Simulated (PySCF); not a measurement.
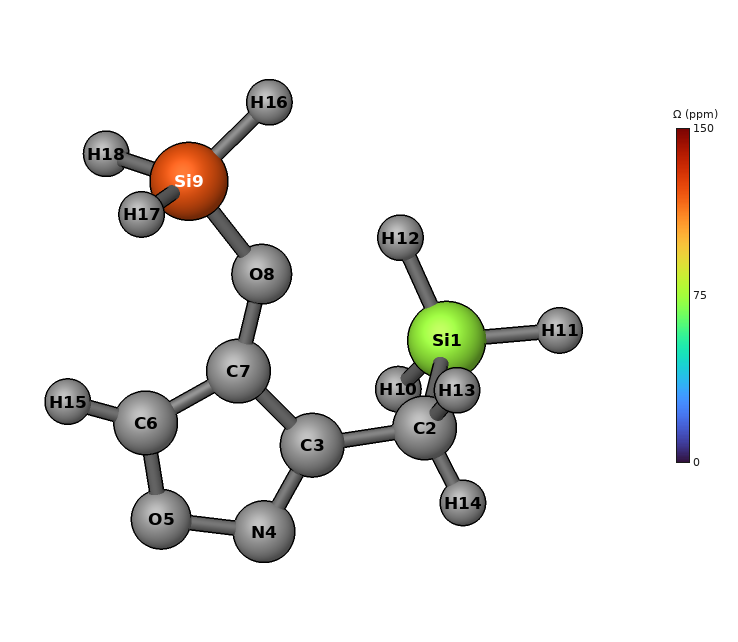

The Si atoms are coloured by the span of their shielding tensor. The geometry was computed by an optimisation with GFN2-xTB. No frequency run is at hand to confirm it as a minimum. Properties computed with GIAO PBE0/pcSseg-1 NMR shielding, non-relativistic, gas phase (PySCF 2.14.0). Principal shieldings σ11 ≤ σ22 ≤ σ33, span Ω = σ33 − σ11, skew κ = 3(σiso − σ22)/Ω.

Question. Which Si atom has the most anisotropic shielding?

Answer. Si9, with a span of 121 ppm.

Give the shielding tensors of the Si atoms.

```json
{"atom": "Si1", "σ11": "386.5", "σ22": "410.8", "σ33": "460.8", "σiso": "419.4", "Ω": "74.3", "κ": "0.34"}
{"atom": "Si9", "σ11": "343.2", "σ22": "346.4", "σ33": "463.9", "σiso": "384.5", "Ω": "120.7", "κ": "0.95"}
```

Shieldings and span in ppm.

The geometry is semi-empirical. Around Si such bond lengths and angles can be off by a tenth of an ångström or more and by several degrees, and values that hang on the shape move with them.

The PBE0/pcSseg-1 NMR shielding run behind this (18 atoms in its input) took 79 s of wall time on one thread of Arm Neoverse N1, with a peak memory of 0.87 GiB. The host was shared with other jobs.
